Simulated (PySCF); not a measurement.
# Run report: C5H8N2, NMR shielding calculation

The run: NMR shielding calculation of C5H8N2 (1,4-dimethylimidazole), SMILES Cc1cn(C)cn1. Method and program: GIAO KT2/pcSseg-1 NMR shielding, non-relativistic, gas phase (PySCF 2.14.0).

The geometry comes from this level: GFN2-xTB, MD frame at 2475 fs, 900 K. Figures and captions count atoms from 1; the log counts them from 0 in places.

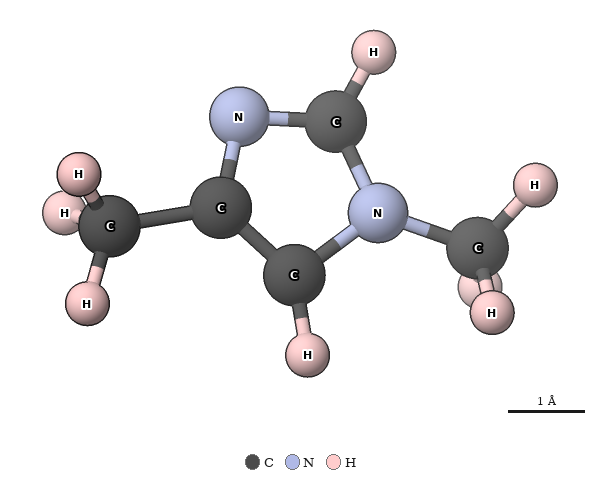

**Figure 1.** The structure (ball-and-stick view, seen at a tilt).

Input file:
```
{"job": {"kind": "nmr", "xc": "KT2", "basis": "pcSseg-1", "pop": false}, "charge": 0, "multiplicity": 1}
C     -0.832383    -3.579220    -6.321536
C     -0.261741    -4.954132    -5.943400
C      0.387115    -5.279668    -4.829853
N      0.707036    -6.632744    -5.092872
C      1.338427    -7.514830    -4.169064
C     -0.031539    -6.937392    -6.218516
N     -0.620005    -5.914662    -6.762530
H     -0.603675    -2.715752    -5.639164
H     -1.865750    -3.600445    -6.372960
H     -0.671518    -3.323516    -7.272044
H      0.782410    -4.813798    -3.915914
H      2.056805    -6.967066    -3.580677
H      0.691430    -7.718077    -3.378422
H      1.906173    -8.357803    -4.751584
H      0.096425    -7.782182    -6.836361
```

The first line tells a small driver script what to run in PySCF; the rest is the geometry in Å.

Hardware: 1 CPU thread, shared host.

Launched with:
```bash
OMP_NUM_THREADS=1 python <driver script> task.json out
```

Output:
```
coarse grid: 12520 points
cycle   1  E = -309.9273910926  dE =  1.159e+00  |g| = 5.651e-01  |ddm| = 3.602e+00
cycle   2  E = -309.6859111824  dE =  2.415e-01  |g| = 1.128e+00  |ddm| = 1.953e+00
cycle   3  E = -309.9947897512  dE = -3.089e-01  |g| = 2.942e-01  |ddm| = 1.488e+00
cycle   4  E = -310.0152450301  dE = -2.046e-02  |g| = 5.499e-02  |ddm| = 2.966e-01
cycle   5  E = -310.0155744745  dE = -3.294e-04  |g| = 4.071e-02  |ddm| = 9.167e-02
cycle   6  E = -310.0159853508  dE = -4.109e-04  |g| = 7.481e-03  |ddm| = 4.160e-02
cycle   7  E = -310.0159968111  dE = -1.146e-05  |g| = 3.502e-03  |ddm| = 9.135e-03
cycle   8  E = -310.0159997797  dE = -2.969e-06  |g| = 3.709e-04  |ddm| = 3.545e-03
final grid: 121000 points
cycle   9  E = -309.9975280061  dE = -2.639e-04  |g| = 1.261e-02  |ddm| = 6.675e-02
cycle  10  E = -309.9975009197  dE =  2.709e-05  |g| = 1.588e-02  |ddm| = 2.907e-02
cycle  11  E = -309.9975677693  dE = -6.685e-05  |g| = 2.581e-03  |ddm| = 1.940e-02
cycle  12  E = -309.9975689764  dE = -1.207e-06  |g| = 1.060e-03  |ddm| = 2.856e-03
cycle  13  E = -309.9975691728  dE = -1.964e-07  |g| = 4.744e-04  |ddm| = 1.238e-03
cycle  14  E = -309.9975692288  dE = -5.603e-08  |g| = 7.602e-05  |ddm| = 5.275e-04
cycle  15  E = -309.9975692302  dE = -1.376e-09  |g| = 2.389e-05  |ddm| = 1.080e-04
cycle  16  E = -309.9975692304  dE = -1.291e-10  |g| = 8.005e-06  |ddm| = 2.980e-05
```

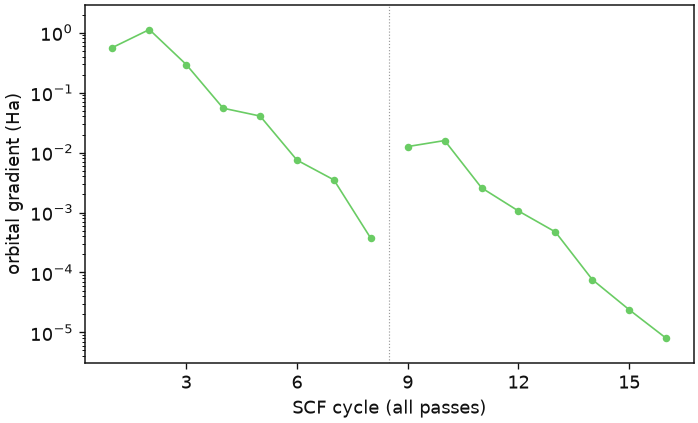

**Figure 2.** Convergence of the self-consistent field: orbital gradient against the SCF cycle. The dotted line marks the change from a coarse to the final integration grid. The first 8 cycles use a coarse grid, the final grid takes over at cycle 9, and the field converges after 16 cycles in all.

```
converged SCF energy = -309.9975692304

GIAO shielding tensors (ppm)
atom      isotropic    diamagn.    paramagn.     s11        s22        s33       span
  0 C      173.200     262.701     -89.502    155.414    160.169    204.016     48.601
  1 C       58.245     257.891    -199.645      3.966     45.033    125.737    121.771
  2 C       74.064     254.359    -180.295     12.088     89.564    120.540    108.452
  3 N       75.786     336.236    -260.450    -29.844    101.758    155.443    185.287
  4 C      151.181     257.469    -106.287    128.579    131.682    193.283     64.704
  5 C       50.160     236.229    -186.069    -10.993     54.202    107.270    118.262
  6 N      -10.034     332.963    -342.998   -163.433    -96.423    229.752    393.184
  7 H       29.719      43.981     -14.262     24.775     28.294     36.088     11.314
  8 H       30.947      38.966      -8.019     26.995     28.892     36.955      9.960
  9 H       31.900      31.397       0.503     27.926     29.986     37.788      9.862
 10 H       24.499      41.917     -17.419     22.164     24.118     27.214      5.050
 11 H       27.965      37.615      -9.651     23.506     27.403     32.985      9.479
 12 H       28.434      31.988      -3.554     24.503     25.637     35.163     10.660
 13 H       26.040      18.346       7.695     21.310     24.720     32.091     10.781
 14 H       24.813      15.758       9.055     21.165     26.310     26.963      5.798
```

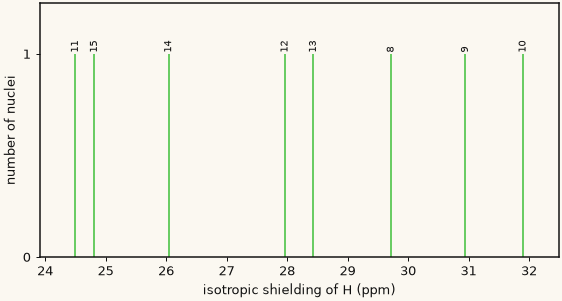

**Figure 3.** Isotropic shieldings of the hydrogen nuclei in this fixed geometry, labelled by atom number; shielding grows to the right, so chemical shift grows to the left. The least shielded is H11 (24.5 ppm), the most shielded H10 (31.9 ppm).

Results in brief:

| quantity | value |
| --- | --- |
| outcome | converged |
| total energy | −309.997569 hartree |
| HOMO | −5.35 eV |
| LUMO | −0.56 eV |
| dipole moment | 3.54 D |
| isotropic shielding, C | 50.2 to 173.2 ppm |
| isotropic shielding, N | −10.0 to 75.8 ppm |
| isotropic shielding, H | 24.5 to 31.9 ppm |
| wall time | 26 s |
| peak memory | 0.63 GiB |

Hardware: one thread of AMD EPYC 7R43. The machine was shared with other jobs.
